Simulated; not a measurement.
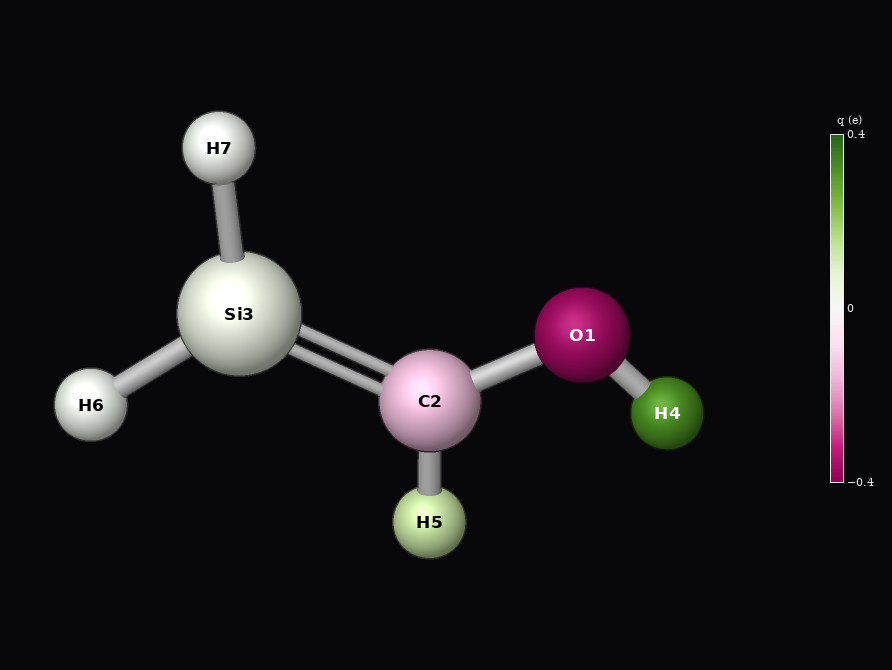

Atoms are coloured by their Mulliken charges. The computed structure is the end point of a PBE0-D4/def2-TZVP optimisation. No frequency run is at hand to confirm it as a minimum. Level of theory: RKS PBE0-D4/def2-TZVP.

**Which atom carries the highest charge (most positive or least negative)?**

H4 (0.32 e).

**And the lowest?**

O1 (−0.37 e).

Give the Mulliken charges atom by atom.

```csv
atom,value (e)
O1,−0.37
C2,−0.14
Si3,0.04
H4,0.32
H5,0.12
H6,0.01
H7,0.01
```

Mulliken values depend strongly on the basis set and can even reverse the polarity of a bond.

The PBE0-D4/def2-TZVP relaxation behind this (7 atoms in its input) needed 20 s of wall time on 2 threads of Intel Xeon Platinum 8175M. The host was shared with other jobs. The program was a development build.
